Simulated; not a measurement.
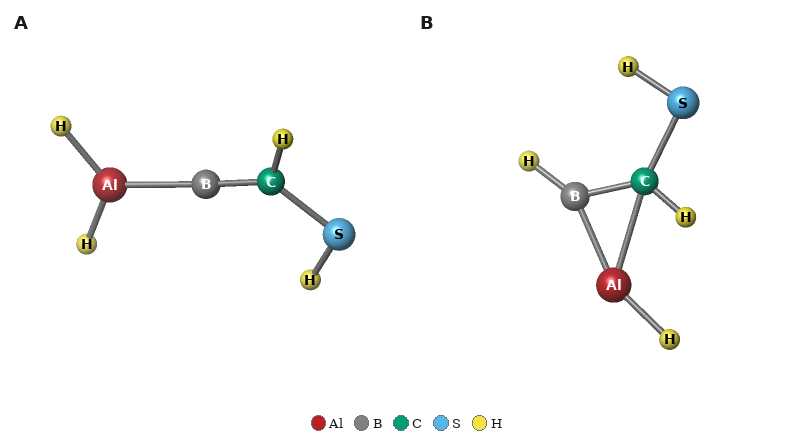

2 stationary structures of one formula. Geometries: PBE0-D4/def2-TZVP. Electronic energies: RHF-CCSD(T) (frozen core)/def2-TZVPP, without zero-point energy. No frequency run is at hand to confirm each as a minimum. Each is one conformer, not always the lowest.

**Which is lowest in energy, and by how much?**

B is lowest (Cs); A lies 42.3 kJ/mol above it (Cs).

Give E(B) − E(A) in kJ/mol at these levels too: ωB97M-V/def2-TZVPP; PBE0-D4/def2-TZVPP; r2SCAN-D4/def2-TZVPP; RHF-CCSD(T) (frozen core)/def2-TZVPP; PBE0-D4/def2-TZVP; B3LYP-D4/def2-TZVPP; PBE-D4/def2-TZVPP.

```csv
level,E(B) − E(A) (kJ/mol)
ωB97M-V/def2-TZVPP,−47.1
PBE0-D4/def2-TZVPP,−54.1
r2SCAN-D4/def2-TZVPP,−52.2
RHF-CCSD(T) (frozen core)/def2-TZVPP,−42.3
PBE0-D4/def2-TZVP,−53.9
B3LYP-D4/def2-TZVPP,−32.9
PBE-D4/def2-TZVPP,−60.6
```

Run times: 14 timed runs behind this (inputs of 8 atoms) needed 2.3 to 53 s of wall time each (median 5.5 s), on 2 threads of Arm Neoverse V1. The hosts were shared, and the program was a development build.
